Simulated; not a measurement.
A series of calculations on C₂H₅N

### Relaxation

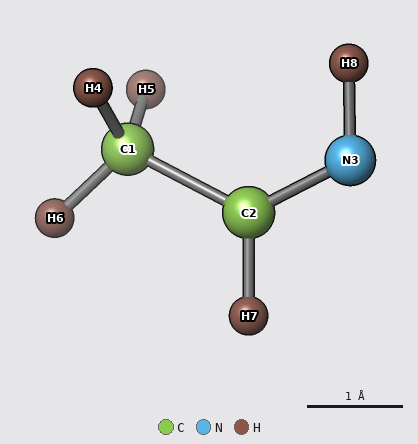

Starting structure of C2H5N. Style: ball-and-stick. Shown at a tilt.

These are results of RKS PBE0-D4/def2-TZVP, not measurements.

The input:
```yaml
crystal:
  periodic: [false, false, false]
  atoms:
    - {symbol: C, position_ang: [-0.487710, 0.621430, -0.279750]}
    - {symbol: C, position_ang: [0.595010, -0.150180, 0.417120]}
    - {symbol: N, position_ang: [0.781840, -1.388770, 0.399800]}
    - {symbol: H, position_ang: [-0.429050, 0.448960, -1.354470]}
    - {symbol: H, position_ang: [-1.463530, 0.270820, 0.056450]}
    - {symbol: H, position_ang: [-0.408110, 1.686920, -0.087020]}
    - {symbol: H, position_ang: [1.303890, 0.427300, 1.004210]}
    - {symbol: H, position_ang: [0.107670, -1.916480, -0.156340]}
basis:
  gaussian: {orbitals: def2-TZVP}
hamiltonian: {xc: pbe0, dispersion: d4}
relax: {f_tol: 0.005, max_steps: 200}
```

Predict the outcome.

H4 moves most after the best rigid fit: 0.65 Å. By element the largest moves are H 0.65 Å, N 0.19 Å, C 0.15 Å. Some distances before and after: C2–N3 1.253 → 1.263 Å, C2–H7 1.087 → 1.095 Å, C1–C2 1.501 → 1.493 Å, C1–H4 1.090 → 1.094 Å. Bond angles that change, for instance: C2–N3–H8 114.8° → 110.6°, H4–C1–H6 109.0° → 106.6°. Among other motions, groups turn about C1–C2 by about 60°. Over 21 accepted moves (26 points after the start) the energy falls by 1.92 kcal/mol. The largest force component goes from 0.8 to 0.00086 eV/Å. The line search rejected the trial steps at points 4, 12, 15, 18, 21 of the run, counted from 0. The forces were under the threshold at step 5 (counted from 0), but the run went on from there.

The structure at the end:

```xyz
8

C    -0.4755    0.5919   -0.3096
C     0.6647   -0.1695    0.2814
N     0.7077   -1.3960    0.5793
H    -0.1773    1.0434   -1.2608
H    -1.3430   -0.0493   -0.4780
H    -0.7648    1.4149    0.3510
H     1.5703    0.4150    0.4772
H    -0.1820   -1.8503    0.3595
```

After the run, drawn alike:

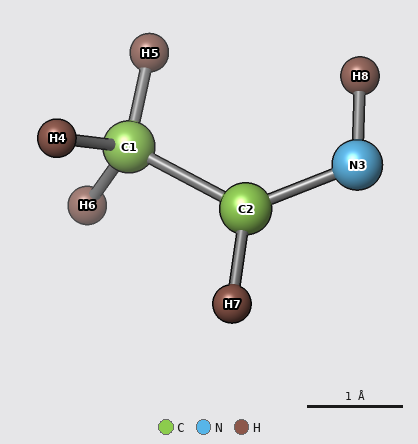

### A change

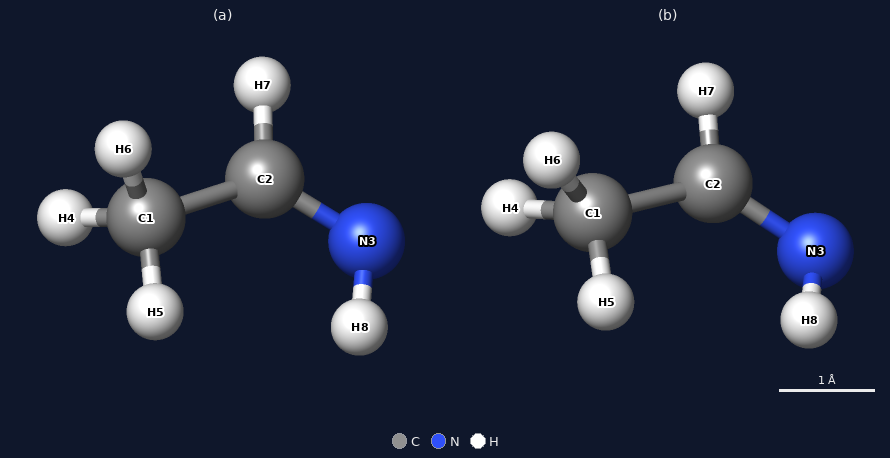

Left: C₂H₅N. Right: the same structure after one change, at the same scale. A ball-and-stick model, seen at a tilt.

All numbers below come from RHF-CCSD(T), frozen core/def2-TZVPP.

Which change leads from the left to the right?

All atoms are moved at random (σ = 0.12 Å) from the PBE0-D4/def2-TZVP minimum.

How do the computed properties respond?

The energy rises by 105.4 kJ/mol. The largest force is 4 eV/Å, on H7. The forces point partly back along the displacements (cosine −0.62). At other levels of theory the same distortion costs 101.5 kJ/mol (RKS PBE-D4/def2-TZVPP), 107.5 kJ/mol (RKS r2SCAN-D4/def2-TZVPP), 109.2 kJ/mol (RKS PBE0-D4/def2-TZVPP), 109.1 kJ/mol (RKS wB97M-V/def2-TZVPP). Among the bonded contacts that change: C2–H7 1.095 → 1.008 Å, C1–H4 1.094 → 1.167 Å, C1–H6 1.094 → 1.145 Å, N3–H8 1.023 → 0.972 Å. Among the angles between lasting bonds that change: C2–C1–H6 110.3° → 129.0°, H5–C1–H6 109.0° → 91.8°.

### Distortion

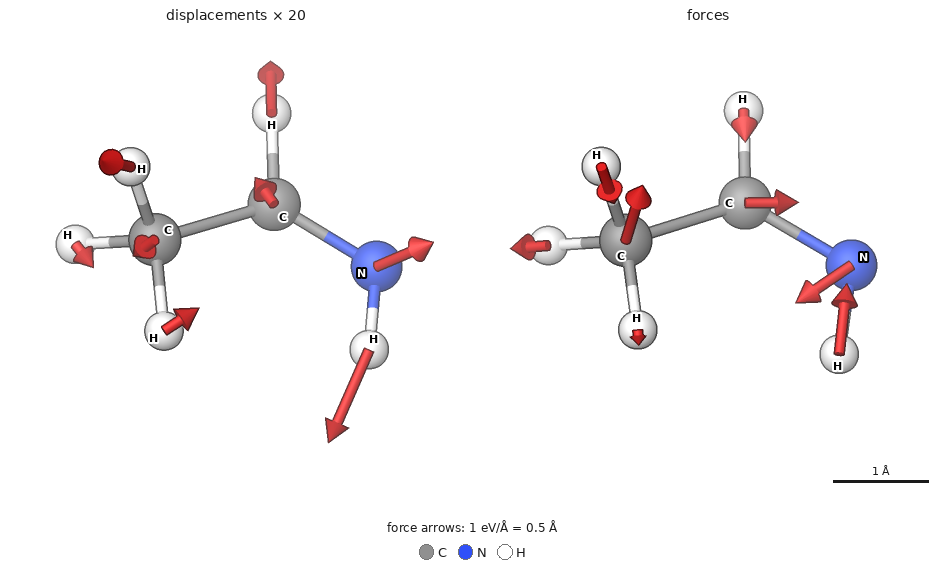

Left: C$_{2}$H$_{5}$N, with red arrows for the displacements applied to it. Right: the displaced structure with the computed forces. The picture is a ball-and-stick view, seen at a tilt.

The calculation used RHF-CCSD(T), frozen core/def2-TZVPP.

### How do the forces relate to the distortion?

All atoms are moved at random (σ = 0.02 Å) from the PBE0-D4/def2-TZVP minimum. It costs 10.8 kJ/mol. The largest force is 1.9 eV/Å, on a C atom. The forces point partly back along the displacements (cosine −0.70). At other levels of theory the same distortion costs 8.75 kJ/mol (RKS PBE-D4/def2-TZVPP), 12.7 kJ/mol (RKS r2SCAN-D4/def2-TZVPP), 14.5 kJ/mol (RKS PBE0-D4/def2-TZVPP), 14.5 kJ/mol (RKS wB97M-V/def2-TZVPP). Near-neighbour distances before and after: H–N 1.023 → 1.070 Å, C–H 1.094 → 1.064 to 1.140 Å, C–N 1.263 → 1.297 Å, C–C 1.493 → 1.499 Å. Among the angles between lasting bonds that change: H–C–H 109.0° → 106.8°.

### Distortion

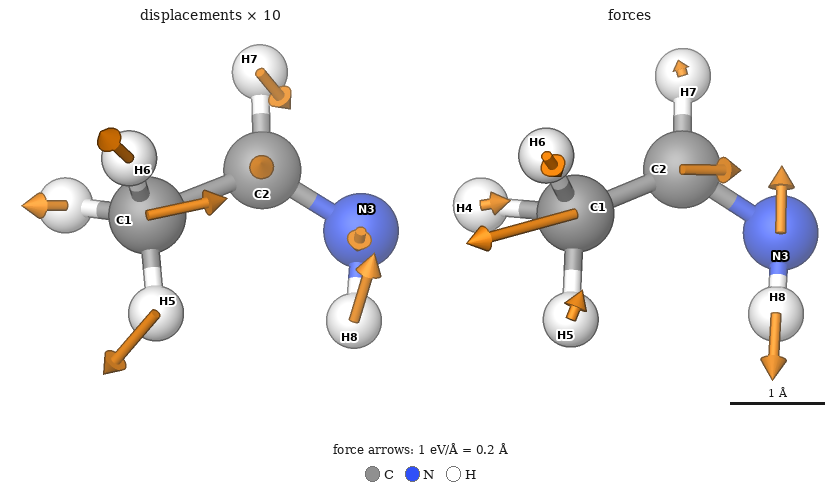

Left: C$_{2}$H$_{5}$N, with orange arrows for the displacements applied to it. Right: the displaced structure with the computed forces. Style: ball-and-stick. Shown at a tilt.

Method: RKS PBE-D4/def2-TZVPP.

Q: Describe the distortion and the response.

A: All atoms are moved at random (σ = 0.06 Å) from the PBE0-D4/def2-TZVP minimum. Energy change: +66.9 kJ/mol. The largest force is 7 eV/Å, on C1. The forces point partly back along the displacements (cosine −0.67). At other levels of theory the same distortion costs 70.8 kJ/mol (RKS r2SCAN-D4/def2-TZVPP), 71.9 kJ/mol (RKS PBE0-D4/def2-TZVPP), 75.6 kJ/mol (RKS wB97M-V/def2-TZVPP), 74.7 kJ/mol (RHF-CCSD(T), frozen core/def2-TZVPP). Among the bonded contacts that change: C1–H6 1.094 → 1.204 Å, C1–C2 1.493 → 1.387 Å, C1–H4 1.094 → 1.170 Å, C1–H5 1.092 → 1.164 Å. Bond angles that change, for instance: H4–C1–H5 109.0° → 98.9°, H4–C1–H6 106.6° → 98.6°.

Wall-clock times with 8 atoms in the input: PBE-D4/def2-TZVPP (4 runs), 2 to 2.3 s each; PBE0-D4/def2-TZVPP (4 runs), 2.2 to 2.8 s each; r2SCAN-D4/def2-TZVPP (4 runs), 2.6 to 3.9 s each; wB97M-V/def2-TZVPP (4 runs), 4.8 to 7 s each; PBE0-D4/def2-TZVP relaxation, 54 s; CCSD(T)/def2-TZVPP (4 runs), 17 s to 2.3 min each. They ran on 2 threads (processor not recorded). Each time covers all that its run computed. The program was a development build.
